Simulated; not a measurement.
# Be2Cd2O: a trial structure relaxed, part 3 of 3

Aim: relax a trial structure of Be2Cd2O and see where it ends.

DFT PBE, scalar-relativistic, plane waves, PAW. The steps go on from the part before.

## (5) Spin check on a coarse mesh

input.yaml

```yaml
crystal:
  lattice:
    - [4.1718312558, 0.0, 0.0]
    - [-2.0859156279, 3.6129118478, 0.0]
    - [0.0, 0.0, 5.8861447646]
  atoms:
    - { symbol: Be, position: [0.3333333333, 0.6666666667, 0.0] }
    - { symbol: Be, position: [0.0, 0.0, 0.5] }
    - { symbol: Cd, position: [0.6666666667, 0.3333333333, 0.5] }
    - { symbol: Cd, position: [0.6666666667, 0.3333333333, 0.0] }
    - { symbol: O, position: [0.3333333333, 0.6666666667, 0.5], spin: 1.0 }
basis:
  ecutwfc: 420
kpoints:
  mp_grid: { grid: [6, 6, 4] }
hamiltonian:
  xc: pbe
scf:
  occupations: { method: gaussian, width: 0.1 }
  lower_state_search: "off"
output:
  forces: true
  stress: true
  eigenvalues: true
  populations: true
magnetization:
  spin_polarized: true
```

Command:

```
> dft run input.yaml --threads 1 --pin off --max-ram 2560MiB --backend cpu --events-out ev --progress --plain --runs-dir out
```

The program printed, cut to the lines that bear on the results:

```text
[...]
SCF converged after 20 iterations
Magnetization: 0.2713 μB (25.1357 up, 24.8643 down)
Absolute magnetization: 0.2830 μB (∫|ρ↑−ρ↓|, with the PAW one-centre terms)
Spin contamination: 0.0030 ħ² per cell (⟨S²⟩ above its minimum at these occupations)
[...]
        0.000000      -0.022685       0.000000
        0.000000       0.000000       0.447572
  P = ⅓ Tr σ = 0.1341 GPa (1.341 kbar)
--- Band table (eV; the first three rows and the last of 42) ---
[...]
--- Löwdin populations: 5 sites ---
  site symbol       q [e]    m [muB]
     0     Be      1.4830     0.0520
     1     Be      1.0753     0.0057
     2     Cd     19.2378    -0.0026
     3     Cd     19.5591     0.0125
     4      O      7.0843     0.0239
  spilling = 0.031212 (of n_electrons = 50.000000)
```

Wall time 22 s (1 thread of AMD EPYC 7R43 (Zen 3), shared host); peak memory 0.42 GiB.

By site:

| atom | moment in the atom's sphere (μB) | Löwdin electrons |
| --- | --- | --- |
| Be1 | 0.06 | 1.48 |
| Be2 | 0.00 | 1.08 |
| Cd3 | 0.00 | 19.24 |
| Cd4 | 0.02 | 19.56 |
| O5 | 0.03 | 7.08 |

The Löwdin counts miss 1.56 of the 50 electrons, which the atomic orbitals do not span, so they are no charges.

The same cell is solved with trial moments on O. The largest site moment that stays is 0.06 μB and the cell's total 0.27 μB. The workflow keeps spin only above 0.25 μB on a site, so the next run goes without spin.

## (6) Full relaxation

The end of the coarse run is made exact in the group found at a tolerance of 0.06 Å and reduced to its primitive cell.

input.yaml

```yaml
crystal:
  lattice:
    - [4.1718312558, 0.0, 0.0]
    - [-2.0859156279, 3.6129118478, 0.0]
    - [0.0, 0.0, 5.8861447646]
  atoms:
    - { symbol: Be, position: [0.3333333333, 0.6666666667, 0.0] }
    - { symbol: Be, position: [0.0, 0.0, 0.5] }
    - { symbol: Cd, position: [0.6666666667, 0.3333333333, 0.5] }
    - { symbol: Cd, position: [0.6666666667, 0.3333333333, 0.0] }
    - { symbol: O, position: [0.3333333333, 0.6666666667, 0.5] }
basis:
  ecutwfc: 420
kpoints:
  mp_grid: { grid: [12, 12, 6] }
hamiltonian:
  xc: pbe
scf:
  occupations: { method: gaussian, width: 0.1 }
output:
  forces: true
  stress: true
  eigenvalues: true
relax:
  adjacent_minimum: "off"
  f_tol: 0.01
  max_steps: 80
  cell: { stress_tol: 0.05 }
```

Command:

```
> dft run input.yaml --threads 1 --pin off --max-ram 2560MiB --backend cpu --events-out ev --progress --plain --runs-dir out
```

The program printed, cut to the lines that bear on the results:

```text
Warning: RAYON_NUM_THREADS=1 ignored (pool sized by the plan → 1); use --threads N
[...]
[... 5 set-up lines as earlier in the session ...]
[...]
Crystal: 5 atoms, lattice volume = 88.719 Å³
[...]
  cell:  # Å, volume = 89.1872 Å³
    - [4.163588330024526, 0.0, 0.0]
    - [-2.081794165012263, 3.605773264701667, 0.0]
    - [0.0, 0.0, 5.940684393854062]
  atoms:
    - { symbol: Be, position: [0.33333333333333326, 0.6666666666666665, 0.0] }
    - { symbol: Be, position: [2.1324210446926623e-33, 9.780032339958581e-33, 0.5] }
    - { symbol: Cd, position: [0.6666666666666665, 0.33333333333333326, 0.5] }
    - { symbol: Cd, position: [0.6666666666666665, 0.33333333333333326, 0.0] }
    - { symbol: O, position: [0.33333333333333326, 0.6666666666666665, 0.5] }
```

Wall time 78 s (1 thread of AMD EPYC 7R43 (Zen 3), shared host); peak memory 0.48 GiB.

Step by step:

| step | E - E(step 1) (eV/cell) | largest force component (eV/Å) | pressure (GPa) | volume (Å³) |
| --- | --- | --- | --- | --- |
| 1 | 0.0000 | 0.0000 | 0.00 | 88.72 |
| 2 | -0.0006 | 0.0000 | -0.07 | 89.22 |
| 3 | -0.0007 | 0.0000 | 0.02 | 89.19 |
| 4 | -0.0014 | 0.0000 | 0.03 | 89.19 |

Step 1 is the start. Step 4 repeats the geometry before it on a plane-wave basis chosen anew for that cell, so its energy need not be comparable with the rows above.

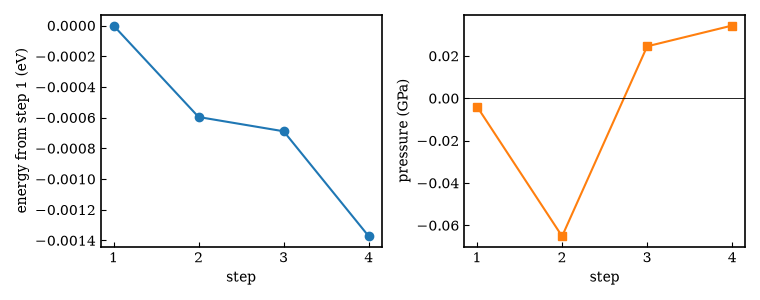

Energy and pressure along the relaxation.

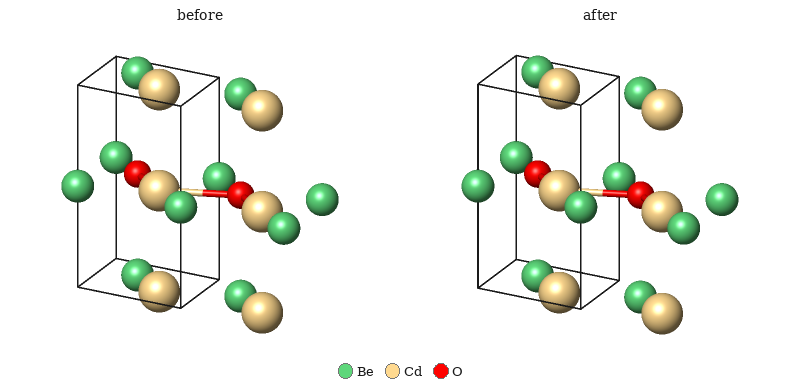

The structure before (left) and after (right) the relaxation, drawn at the same scale. The change is too small to see at this scale.

|  | before | after | change |
| --- | --- | --- | --- |
| a (Å) | 4.172 | 4.164 | -0.2 % |
| b (Å) | 4.172 | 4.164 | -0.2 % |
| c (Å) | 5.886 | 5.941 | +0.9 % |
| volume (Å³/atom) | 17.74 | 17.84 | +0.5 % |
| shortest distance (Å) | 2.409 | 2.404 | -0.2 % |
| space group (0.01 Å) | P-6m2 | P-6m2 | same |

Forces and stress were held to the start's 12 operations: a distortion of lower symmetry was not tested.

## (7) Summary of results

What follows sums up all 3 parts. Changes of volume or cell count from the first structure of part 1.

| quantity | value |
| --- | --- |
| symmetry at the end (tolerance 0.05 Å) | space group P-6m2 (No. 187) |
| conventional cell | a = 4.164 Å, b = 4.164 Å, c = 5.941 Å, α = 90.00°, β = 90.00°, γ = 120.00° |
| volume | 17.84 Å³/atom |
| energy over the elements (uncorrected; H, N, O, F and Cl as molecules) | +0.70 eV/atom |
| gap on the mesh | none (metal) |

**Reading.** The space group P-6m2 (No. 187) is kept, and the volume per atom grows by 11.3 % from the first guess. The formation energy is positive, so the separate elements lie lower. No finished test with a distortion of lower symmetry is shown, so the end may be a saddle point. Some metallic runs here have no spin polarisation while others do, so their energies compare only roughly. Other magnetic orders were not searched.
